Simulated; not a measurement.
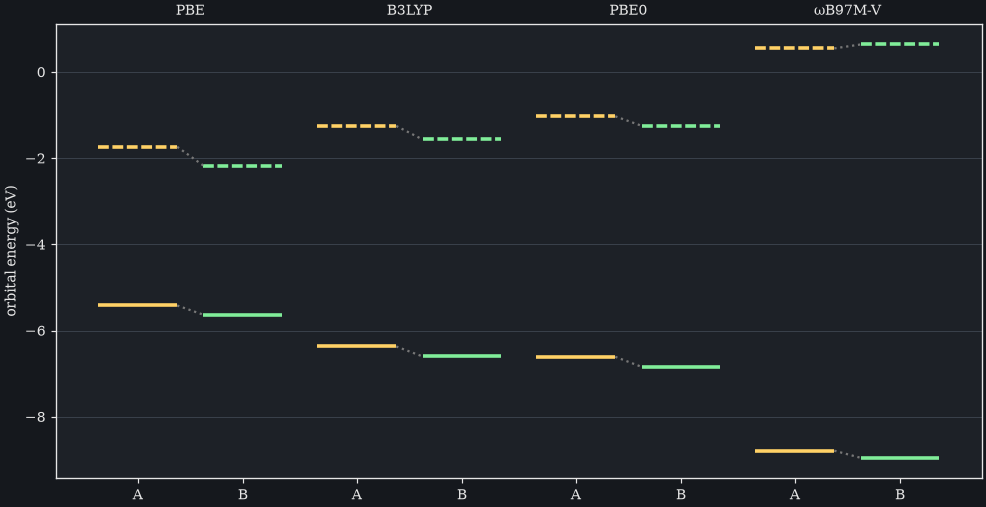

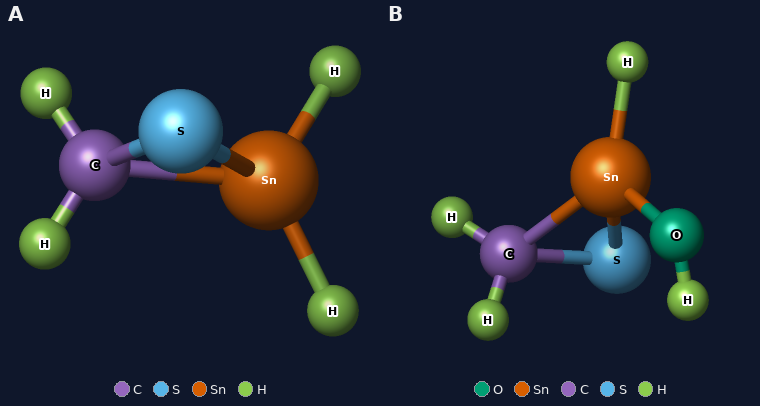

One change: A, CH₄SSn (SMILES [CH2]1[S][SnH2]1), becomes B, CH₄OSSn (SMILES [OH][Sn@@H]1[CH2][S]1). H on Sn is replaced by OH. HOMO (solid) and LUMO (dashed) computed in def2-TZVPP at PBE0-D4/def2-TZVP geometries, both minima by their frequencies, gas phase. Empty levels above zero depend strongly on the basis.

What does the change do to HOMO and LUMO?

PBE: the HOMO falls by 0.22 eV, the LUMO falls by 0.44 eV, and the separation goes from 3.68 to 3.46 eV. B3LYP: the HOMO falls by 0.23 eV, the LUMO falls by 0.31 eV, and the separation goes from 5.12 to 5.04 eV. PBE0: the HOMO falls by 0.23 eV, the LUMO falls by 0.22 eV, and the separation goes from 5.58 to 5.59 eV. ωB97M-V: the HOMO falls by 0.16 eV, the LUMO rises by 0.09 eV, and the separation goes from 9.34 to 9.59 eV.

Do the functionals agree on the effect?

Not on every direction; the HOMO shift lies between −0.23 and −0.16 eV and the LUMO shift between −0.44 and 0.09 eV, while the separations themselves differ by up to 6.1 eV between functionals.

Known limits of this run: core potentials past krypton; spin-orbit coupling is left out, and with Sn it can shift these values.
